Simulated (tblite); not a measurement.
# Si2H6O: molecular dynamics

System: Si2H6O (disilanol), SMILES O[SiH2][SiH3].
Method: GFN2-xTB Langevin dynamics, gas phase (tblite 0.8.0).

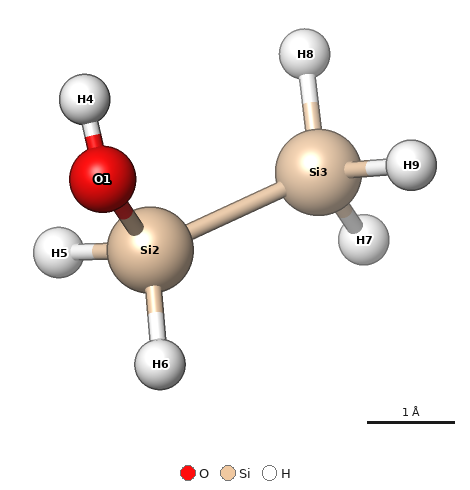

The structure as given in the input (ball-and-stick view, seen at a tilt; atoms are numbered from 1 in the order of the input). Bond lengths as drawn: H–O 0.95 Å, H–Si 1.46 to 1.47 Å, O–Si 1.63 Å and Si–Si 2.30 Å.

Summary

| quantity | value |
| --- | --- |
| outcome | finished |
| mean temperature over the second half | 481 K |
| trajectory | 25 frames kept, 12600 fs |
| hardware | 1 CPU thread, shared host |
| wall time | 29 s |
| peak memory | 0.38 GiB |

Input file
```
{"job": {"dt": 1.5, "steps": 8000, "equilibration": 400, "friction": 0.005, "h_mass": 4.0, "temperature": 450, "xc": "GFN2-xTB", "basis": "xTB", "kind": "md"}, "charge": 0, "multiplicity": 1}
O     -1.471238     0.714115     0.632548
Si    -1.535508    -0.654607     1.519615
Si     0.442519    -1.041334     2.636365
H     -0.827624     0.854547    -0.054874
H     -1.895284    -1.768864     0.627602
H     -2.687130    -0.340163     2.359751
H      0.354399    -2.232643     3.483939
H      1.582621    -1.261711     1.732451
H      0.860697     0.061290     3.509419
```

The first line tells a small driver script what to run in tblite; the rest is the geometry in Å.

Run as:
```bash
OMP_NUM_THREADS=1 python <driver script> task.json out
```

Log
```
t/fs     T/K   E - E0/eV
     0.0    511.3    -0.0000
   525.0    337.2     0.3840
  1050.0    823.1     0.4351
  1575.0    569.7     0.1991
  2100.0    329.8     0.2616
  2625.0    437.8     0.2723
  3150.0    265.8     0.1895
  3675.0    461.5     0.3727
  4200.0    185.4     0.4006
  4725.0    316.7     0.4676
  5250.0    339.2     0.2997
  5775.0    509.1     0.5297
  6300.0    574.7     0.2363
  6825.0    444.9     0.5364
  7350.0    435.8     0.2393
  7875.0    519.8     0.1917
  8400.0    507.0     0.1925
  8925.0    387.5     0.3411
  9450.0    359.5     0.3976
  9975.0    230.9     0.5043
 10500.0    680.3     0.3756
 11025.0    496.7     0.3633
 11550.0    724.2     0.2666
 12075.0    361.9     0.4454
 12600.0    523.8     0.4901
```

Trajectory as extended XYZ (Å, eV, eV/Å), 25 frames, from step=0 to step=8400
```
9
Properties=species:S:1:pos:R:3:forces:R:3 step=0 time_fs=0.0 energy=-288.93065 temperature=511.3
O    -1.4712    0.7141    0.6325    0.0000  -0.0010  -0.0010
Si   -1.5355   -0.6546    1.5196    0.0000   0.0010   0.0020
Si    0.4425   -1.0413    2.6364   -0.0020   0.0010   0.0010
H    -0.8276    0.8545   -0.0549    0.0010   0.0000   0.0000
H    -1.8953   -1.7689    0.6276    0.0000   0.0000  -0.0020
H    -2.6871   -0.3402    2.3598    0.0010   0.0000   0.0020
H     0.3544   -2.2326    3.4839    0.0030  -0.0020  -0.0020
H     1.5826   -1.2617    1.7325   -0.0010  -0.0010   0.0020
H     0.8607    0.0613    3.5094    0.0000   0.0020   0.0000
9
Properties=species:S:1:pos:R:3:forces:R:3 step=350 time_fs=525.0 energy=-288.54662 temperature=337.2
O    -0.6598    0.1042    1.1344    1.1220  -1.0870  -0.9130
Si   -0.8827   -1.3728    1.8706    0.8370   1.5360   0.7200
Si    1.2657   -2.1715    2.0929   -0.8660  -0.6880  -1.0780
H     0.1049    0.0059    0.5092   -1.2550   0.7040   0.7170
H    -1.7379   -2.2657    1.2180   -0.9130  -0.9830  -1.1350
H    -1.7311   -0.9903    2.9878    0.1240   0.1520   0.3180
H     1.9139   -1.6094    3.1981    0.8750   0.6680   1.0780
H     1.0792   -3.5834    2.4426    0.2880  -0.0950  -0.1970
H     2.0766   -1.9335    0.8482   -0.2110  -0.2060   0.4890
9
Properties=species:S:1:pos:R:3:forces:R:3 step=700 time_fs=1050.0 energy=-288.49551 temperature=823.1
O    -0.9843   -0.9651   -0.4094   -0.5970  -0.8410   0.9760
Si   -1.1110   -1.1885    1.2692    1.8640   0.1470  -1.9260
Si   -1.3262   -3.3198    2.1791    0.2540   0.1500  -3.0590
H    -1.5585   -1.4271   -1.0240    0.1010   0.2020   0.1770
H    -2.0890   -0.2276    1.6604   -0.6700   0.4230   0.3850
H     0.2559   -0.5805    1.3406   -0.4590  -0.2190   0.5500
H    -2.0598   -4.2304    1.2210    0.2540   0.3160   0.3170
H    -0.2155   -4.0959    2.5883    0.9300  -0.3950   0.2900
H    -2.1670   -3.1398    3.2370   -1.6780   0.2160   2.2890
9
Properties=species:S:1:pos:R:3:forces:R:3 step=1050 time_fs=1575.0 energy=-288.73158 temperature=569.7
O    -1.6940   -4.1325   -0.5410   -0.2450  -0.9490  -0.3170
Si   -2.0673   -3.0407    0.5614    0.3670   1.6260   1.1320
Si   -2.6383   -3.9299    2.6060   -0.2160  -0.5480   0.3940
H    -1.3938   -3.8000   -1.3699    0.2340  -0.0470  -0.6340
H    -2.9782   -1.9907    0.0615   -0.1150  -0.2380  -0.1140
H    -0.7920   -2.2317    0.6661   -0.3810  -0.2070   0.1150
H    -4.0801   -3.7414    3.1260    1.0140  -0.1420  -0.4450
H    -2.3101   -5.4143    2.6358   -0.2840   0.7480   0.1070
H    -1.7352   -3.2738    3.6034   -0.3730  -0.2430  -0.2370
9
Properties=species:S:1:pos:R:3:forces:R:3 step=1400 time_fs=2100.0 energy=-288.66902 temperature=329.8
O    -2.4084   -4.4135   -0.8476    0.0170  -0.7160   0.7700
Si   -2.8852   -3.1211   -0.0238   -0.3800   0.6980   0.5380
Si   -2.7672   -3.7681    2.2043   -1.0120   0.3940  -0.8630
H    -2.2392   -4.4594   -1.7627    0.1800   0.0480  -1.0850
H    -4.0703   -2.5629   -0.6952    0.0450  -0.0170   0.0870
H    -1.8382   -2.0899   -0.1031   -0.0090   0.1190  -0.2690
H    -2.4732   -2.4772    2.8408   -0.0820  -0.2710   0.3730
H    -3.8576   -4.5836    2.8056    0.3610   0.3950  -0.0430
H    -1.6040   -4.5681    2.0577    0.8800  -0.6490   0.4920
9
Properties=species:S:1:pos:R:3:forces:R:3 step=1750 time_fs=2625.0 energy=-288.65832 temperature=437.8
O    -3.0836   -2.4510   -0.3790   -0.3990   0.3090  -0.2360
Si   -2.2489   -2.5565    1.0015    0.2850  -0.5300   0.4250
Si   -1.4723   -4.7563    1.3705   -0.5060   1.3630  -1.1230
H    -3.0757   -2.9520   -1.1877    0.2500  -0.0670   0.1510
H    -3.2221   -1.8946    1.9233    0.4840  -0.2300  -0.3550
H    -0.9480   -1.8278    0.9048   -0.4820   0.1390  -0.0150
H    -1.1263   -4.7843    2.7421    0.1690  -0.4770   0.9800
H    -2.2541   -5.8121    0.7504   -0.1860  -0.3020   0.2380
H    -0.2419   -4.7777    0.5954    0.3850  -0.2050  -0.0650
9
Properties=species:S:1:pos:R:3:forces:R:3 step=2100 time_fs=3150.0 energy=-288.74119 temperature=265.8
O    -1.4659   -1.5749    0.6541    0.3120  -0.4310   0.2110
Si   -2.4920   -2.8155    0.8773    0.3200  -0.5180  -0.9090
Si   -1.2646   -4.4265   -0.2789   -0.0950   0.3240  -0.9550
H    -1.7072   -0.7077    0.9217   -0.0970   0.7610   0.1860
H    -3.6783   -2.4123    0.1492   -0.5070   0.0460  -0.3020
H    -3.0645   -2.9983    2.1978    0.2300  -0.0010   0.4820
H    -1.1315   -5.6616    0.4954   -0.0690  -0.1230  -0.0820
H    -1.9846   -4.6846   -1.6586    0.6120   0.0770   1.1780
H     0.1536   -4.0498   -0.6543   -0.7050  -0.1360   0.1910
9
Properties=species:S:1:pos:R:3:forces:R:3 step=2450 time_fs=3675.0 energy=-288.55793 temperature=461.5
O    -1.7318   -1.3432   -0.5541   -0.1070   1.0510   2.3600
Si   -2.2144   -2.4225    0.6719    1.1520   1.1970  -0.1000
Si   -3.6684   -4.0197   -0.0572   -0.7980   0.8390  -0.1140
H    -1.4487   -0.4988   -0.0736   -0.4450  -1.6300  -1.4850
H    -2.4939   -1.5800    1.8925   -0.4880  -0.1240  -0.5100
H    -0.9180   -2.8540    1.2382    0.0480  -0.4280  -0.2470
H    -3.1284   -4.9062   -1.0629    0.0970  -0.3080  -0.1300
H    -4.0781   -4.6545    1.1849   -0.0210  -0.4020   0.1160
H    -4.9693   -3.4721   -0.5927    0.5620  -0.1950   0.1110
9
Properties=species:S:1:pos:R:3:forces:R:3 step=2800 time_fs=4200.0 energy=-288.53004 temperature=185.4
O    -2.1851   -1.4987   -1.3062   -1.1720  -1.9970   0.4410
Si   -2.4532   -2.9425   -0.4184    0.7270   1.8980  -0.1650
Si   -4.5010   -3.7949   -0.9845   -1.8720   0.5050  -0.9240
H    -1.5015   -0.8888   -1.1144    0.6060   0.3720   0.2690
H    -2.2548   -2.4176    1.0189   -0.1040  -0.6100  -0.8130
H    -1.3741   -3.8481   -0.8549    0.0320   0.0740   0.2590
H    -4.8095   -4.1944   -2.4639    0.4490   0.4390   0.9930
H    -4.9911   -5.0449   -0.3494    0.3090   0.3060   0.1470
H    -5.6483   -2.7150   -0.6953    1.0250  -0.9880  -0.2070
9
Properties=species:S:1:pos:R:3:forces:R:3 step=3150 time_fs=4725.0 energy=-288.46301 temperature=316.7
O    -1.8768   -0.6091   -0.0355   -0.3780  -1.1340   0.6520
Si   -2.2887   -2.2065   -0.1696    0.7780  -0.9850  -1.2980
Si   -3.4381   -2.3145   -2.1540    0.9110   0.4300  -0.9170
H    -1.9107   -0.3566    0.8836    0.2550   0.5350   0.0060
H    -3.1925   -2.7585    0.8754    0.6010   0.3330   0.1210
H    -0.9695   -3.1283   -0.4438   -1.1870   0.9940   0.7520
H    -3.1663   -3.4256   -3.1046   -0.0780   0.0920   0.4140
H    -4.8728   -2.2636   -2.0241   -0.4820   0.0690  -0.0020
H    -2.9526   -1.1557   -2.9842   -0.4200  -0.3330   0.2740
9
Properties=species:S:1:pos:R:3:forces:R:3 step=3500 time_fs=5250.0 energy=-288.63092 temperature=339.2
O    -1.0657   -0.2731   -1.9005   -0.1560  -0.0840   0.5340
Si   -2.1020   -0.7414   -0.7342   -0.9350  -1.1480   0.4650
Si   -3.7495   -1.7516   -2.0918   -0.3990   1.0670  -0.5480
H    -0.1832    0.0042   -1.6854    0.2320   0.1540  -0.0270
H    -2.5585    0.2398    0.2929    0.1960   0.2120  -0.6260
H    -1.6065   -1.7367    0.2993    0.2470   0.2540  -0.6530
H    -3.6787   -1.1282   -3.4644    0.0930  -0.2610   0.4430
H    -3.8632   -3.1902   -2.4450    0.1130   0.3020   0.4080
H    -5.1108   -1.2140   -1.6803    0.6090  -0.4950   0.0040
9
Properties=species:S:1:pos:R:3:forces:R:3 step=3850 time_fs=5775.0 energy=-288.40095 temperature=509.1
O    -0.4766   -1.3060   -0.4806   -3.1840   0.0510   1.6630
Si   -1.5661   -0.1671   -0.8528   -0.9430   0.9280   0.4470
Si   -3.2072   -1.0361   -2.1478    0.9360  -1.9110  -0.2660
H     0.2995   -1.2413   -0.8944    4.1490  -0.0810  -2.0080
H    -1.2341    1.1899   -1.5055    0.3360  -0.8880   0.6130
H    -2.0635    0.0291    0.5216    0.0870   0.3210  -0.1720
H    -3.8702    0.0476   -2.7506   -0.8430   0.8100  -0.6250
H    -2.5816   -1.9068   -3.2593   -0.5430   0.5350   0.5830
H    -4.1037   -1.9482   -1.4097    0.0060   0.2330  -0.2350
9
Properties=species:S:1:pos:R:3:forces:R:3 step=4200 time_fs=6300.0 energy=-288.69432 temperature=574.7
O     0.9258   -1.4159    0.1130    0.2020  -0.3800   1.2310
Si    0.0953   -0.0102    0.2969   -1.1530  -1.2250  -0.6380
Si   -1.2272   -0.1242   -1.6450    0.7690   1.2580   0.1630
H     1.1107   -1.9168    0.9332    0.0500   0.4400  -0.9690
H     0.9243    1.1180    0.5432    0.6240   0.6500   0.1640
H    -0.7207   -0.2050    1.5341    0.1780   0.1630  -0.2220
H    -2.5507    0.1065   -1.0699   -0.2810   0.1990  -0.2320
H    -0.7571    0.9938   -2.6259   -0.5270  -0.8350   0.6610
H    -1.3831   -1.3349   -2.4225    0.1380  -0.2710  -0.1580
9
Properties=species:S:1:pos:R:3:forces:R:3 step=4550 time_fs=6825.0 energy=-288.39427 temperature=444.9
O    -1.3222   -3.6194    0.4967    1.8930   0.6610   0.0520
Si   -0.6396   -2.0006    0.4508    0.1690  -1.9760   0.3480
Si   -1.9462   -0.9407   -1.0534    0.4230   0.7400  -1.5560
H    -0.8017   -4.4295    0.7537   -0.8130   1.6030  -0.3830
H     0.7799   -1.7640   -0.1101   -0.7410  -0.5700   0.4470
H    -0.5319   -1.7112    1.8861   -0.0130   0.1300  -0.1040
H    -2.7357    0.2182   -0.6840   -0.4910  -0.0670   0.3940
H    -1.1258   -0.1403   -2.1018   -0.1860  -0.6540   0.6290
H    -2.6108   -1.9069   -1.9400   -0.2410   0.1330   0.1730
9
Properties=species:S:1:pos:R:3:forces:R:3 step=4900 time_fs=7350.0 energy=-288.69130 temperature=435.8
O    -1.6358   -4.0030   -0.0449   -0.9800   0.1430   0.3490
Si   -0.3270   -3.1146   -0.2628    0.6140   0.4860   0.7650
Si   -1.3419   -1.0658    0.1828    0.6850   0.6380  -0.7710
H    -1.9183   -4.8806   -0.2198    0.1430  -0.7020  -0.2170
H     0.0520   -3.1969   -1.6675    0.3470  -0.1630  -0.0800
H     0.7093   -3.6834    0.7179   -0.4150   0.4020  -0.7750
H    -2.7942   -1.1485    0.1311   -0.2090  -0.0700   0.3860
H    -0.7997   -0.3210    1.3580   -0.3290  -0.2670  -0.3070
H    -1.1711   -0.1051   -1.0025    0.1430  -0.4670   0.6480
9
Properties=species:S:1:pos:R:3:forces:R:3 step=5250 time_fs=7875.0 energy=-288.73898 temperature=519.8
O    -0.2716   -3.3281   -2.0829    0.4970   0.7840  -1.5470
Si    0.7295   -3.2795   -0.8015   -0.5960   0.0620   0.0100
Si   -0.3365   -2.2346    0.8819   -0.8560   0.4420   1.0660
H     0.0204   -2.9248   -2.9314   -0.5400  -0.5910   1.0550
H     1.9082   -2.4963   -1.0594    0.6170   0.0200  -0.3550
H     0.8923   -4.6731   -0.5403    0.4720  -0.7250   0.1180
H    -1.6021   -1.5223    0.5246    0.3970  -0.2370   0.1090
H    -0.6734   -3.0897    2.0619    0.0490   0.1940  -0.4230
H     0.5355   -1.2115    1.4796   -0.0400   0.0530  -0.0330
9
Properties=species:S:1:pos:R:3:forces:R:3 step=5600 time_fs=8400.0 energy=-288.73811 temperature=507.0
O     1.7096   -1.5818   -0.9803   -0.1860   0.0620   0.1340
Si    2.2190   -3.0087   -0.3754    0.5910  -0.2080  -0.0420
Si    0.1795   -4.0373    0.1222    0.4260  -1.0090   0.1460
H     1.9155   -1.2203   -1.8326    0.1940   0.0090  -0.0470
H     3.3288   -2.7364    0.6107   -0.7010   0.0320  -0.0280
H     3.1203   -3.6278   -1.3848   -0.4080  -0.0960  -0.0850
H    -0.8591   -3.0577    0.3539   -0.2490   0.2730   0.2280
H    -0.4507   -4.9146   -0.9327    0.4190   0.3320   0.2870
H     0.3153   -4.9817    1.3142   -0.0870   0.6060  -0.5930
9
Properties=species:S:1:pos:R:3:forces:R:3 step=5950 time_fs=8925.0 energy=-288.58951 temperature=387.5
O     3.2612   -2.1861    2.0493   -0.5990   0.6590  -1.1120
Si    2.4303   -2.8118    0.7649    0.3970  -1.6350   0.4190
Si    0.3761   -3.8342    1.3936    0.4970  -0.0090   0.4520
H     3.3352   -2.6568    2.8565    0.0410  -0.3580   0.5890
H     3.4246   -3.8707    0.3288   -0.4950   0.1590   0.1000
H     2.3917   -2.0053   -0.4373   -0.0690   0.6150   0.1590
H    -0.2431   -3.2475    2.5929    0.0060   0.2910  -0.0690
H    -0.6437   -3.9272    0.3791   -0.2540   0.3050  -0.4750
H     0.3168   -5.2399    1.8434    0.4760  -0.0270  -0.0620
9
Properties=species:S:1:pos:R:3:forces:R:3 step=6300 time_fs=9450.0 energy=-288.53309 temperature=359.5
O     2.2905   -4.4051    2.6233    0.0830   0.1210   0.3130
Si    2.5247   -3.4157    1.3370   -0.1560   0.0790  -0.1650
Si    0.4614   -2.2091    1.2490    0.4820   0.3270  -0.3910
H     2.7753   -4.9057    3.2961   -0.0420   0.5220  -0.7920
H     2.9248   -4.3649    0.2144   -0.1860   0.6010   0.5400
H     3.6352   -2.3588    1.4212   -0.4760  -0.8140   0.1350
H     0.7086   -0.7937    1.8123   -0.3510  -1.0100   0.0890
H     0.1460   -1.7342   -0.1396    0.0450  -0.4270   0.3150
H    -0.7528   -2.9949    1.6955    0.6030   0.6020  -0.0440
9
Properties=species:S:1:pos:R:3:forces:R:3 step=6650 time_fs=9975.0 energy=-288.42632 temperature=230.9
O     2.3602   -3.8068    3.7769   -1.1170  -0.0980   0.2950
Si    2.8380   -2.9668    2.4570    1.5810  -0.9470  -0.3450
Si    1.0729   -2.5449    1.0160   -0.2560   0.0170   1.6270
H     1.4485   -3.9785    4.1050    1.2330   0.2710  -0.6540
H     3.8880   -3.8336    1.6731   -0.8860   0.2700   0.4200
H     3.8980   -2.1078    3.0818   -0.7870   0.1630  -0.1920
H     0.9028   -1.1162    1.0656   -0.1350   0.6820  -0.0280
H     0.7766   -2.8566   -0.3328    0.2230  -0.4500  -1.0340
H    -0.1283   -3.1109    1.7071    0.1430   0.0930  -0.0910
9
Properties=species:S:1:pos:R:3:forces:R:3 step=7000 time_fs=10500.0 energy=-288.55501 temperature=680.3
O     0.9438   -4.6847    3.0325    0.5820  -0.9280   1.7320
Si    0.4033   -5.0153    1.5349   -0.3090  -2.0550   0.9090
Si    0.0333   -3.3965    0.0485    0.0800   2.0190   0.0120
H     1.0716   -5.3992    3.7445   -0.3220   1.6110  -1.7290
H    -0.8983   -5.7299    1.9317    0.6060   0.1900  -0.5630
H     1.4101   -5.9839    1.0087   -0.3280   0.0210   0.0270
H     0.6275   -3.3592   -1.2939   -0.1010  -0.3140   0.0640
H    -1.4152   -3.1797   -0.0333   -0.0310  -0.0640  -0.2360
H     0.5265   -2.0764    0.6033   -0.1760  -0.4800  -0.2160
9
Properties=species:S:1:pos:R:3:forces:R:3 step=7350 time_fs=11025.0 energy=-288.56739 temperature=496.7
O    -0.1487   -3.8922    1.8575   -0.4650   0.4740   0.1380
Si    0.4911   -4.9296    0.7819    1.0790   0.4080   0.6430
Si    0.5467   -4.0638   -1.4070   -0.0980   0.1890   0.4740
H    -0.7337   -3.8169    2.6230    0.4400  -0.4350  -0.7170
H    -0.2393   -6.1839    0.7798   -0.1000  -0.3180   0.1320
H     1.8999   -5.1070    1.5145   -1.1200  -0.0680  -0.8960
H     0.0771   -4.8887   -2.5239    0.1160  -0.3330   0.1160
H    -0.1666   -2.8341   -1.7639   -0.1750   0.1640   0.2790
H     1.9251   -3.6693   -1.6475    0.3230  -0.0810  -0.1700
9
Properties=species:S:1:pos:R:3:forces:R:3 step=7700 time_fs=11550.0 energy=-288.66405 temperature=724.2
O    -0.9535   -2.6814    0.9570    0.3660  -0.2450   0.5810
Si    0.3461   -3.4651    0.3485    0.0790  -0.4480  -0.6310
Si    0.1105   -3.4613   -1.9361   -1.2840   0.3330  -0.6710
H    -0.9998   -2.5310    1.9110   -0.0830  -0.0310  -0.5530
H     0.5322   -4.8630    0.8299   -0.1900   0.4190   0.1950
H     1.5630   -2.7346    0.6212    0.3290   0.2280   0.4640
H     0.7114   -4.5647   -2.7507   -0.3820   0.1570   0.4720
H    -1.4301   -3.2730   -2.0933    1.0490  -0.4310  -0.1700
H     0.5611   -2.3218   -2.7634    0.1150   0.0200   0.3140
9
Properties=species:S:1:pos:R:3:forces:R:3 step=8050 time_fs=12075.0 energy=-288.48529 temperature=361.9
O     0.3040   -2.0462   -0.8055   -0.4730   0.0140   1.3420
Si    1.4854   -3.0844   -1.1032    1.3410   1.0220  -2.4300
Si    1.0952   -3.6739   -3.3568    0.0930   0.7510   0.9120
H    -0.0615   -1.5095   -1.4668   -0.5600   0.8640  -0.8470
H     1.5293   -3.7413    0.1243    0.0090  -0.9910   1.1680
H     2.7794   -2.2474   -1.2294   -0.5680  -0.5280   0.1950
H     1.9478   -3.0238   -4.3179    0.4490   0.6490  -0.2610
H     1.5400   -4.9805   -3.5869    0.1330  -1.6870  -0.1820
H    -0.2044   -3.3855   -3.9387   -0.4240  -0.0930   0.1040
9
Properties=species:S:1:pos:R:3:forces:R:3 step=8400 time_fs=12600.0 energy=-288.44054 temperature=523.8
O    -0.9718   -2.0136   -1.9482    0.6750   5.6820   0.7740
Si   -0.8357   -3.5435   -2.0153    0.4160  -3.4970   0.0110
Si    1.0327   -4.2499   -3.1842   -0.6720  -0.5280   2.1560
H    -0.4293   -1.2187   -1.6127   -1.1330  -2.1090  -0.7720
H    -2.1832   -3.8887   -2.4474   -0.0700  -0.0560  -0.1860
H    -0.7247   -4.0630   -0.6389    0.0360  -0.0530   0.0540
H     1.9823   -3.2005   -2.8689    0.5990   0.0620  -0.0780
H     1.3396   -5.5925   -2.5622    0.1710   0.6390  -0.2040
H     1.0444   -4.5440   -4.5429   -0.0210  -0.1390  -1.7550
```

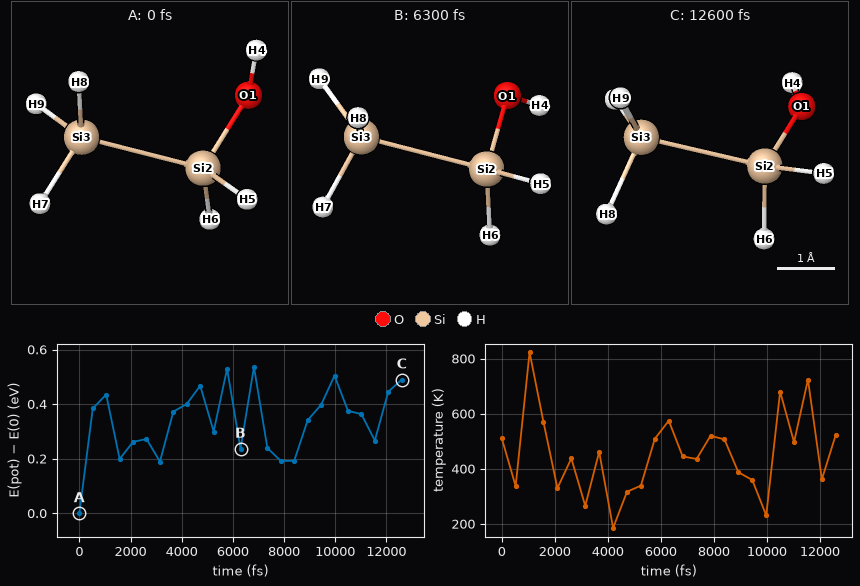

Frames of the molecular dynamics (ball-and-stick, seen at an oblique angle) above the curves, on which the letters mark them. The trajectory kept here has 25 frames over 12600 fs. The temperature starts at 511 K, ranges from 185 to 823 K and averages 481 K over the second half. The potential energy ends 0.490 eV above its first value. After an unweighted best fit of the last frame on the first, the root-mean-square displacement is 1.53 Å, and H7 has moved furthest (2.63 Å).

Hardware: one thread of Arm Neoverse V1. The machine was shared with other jobs.
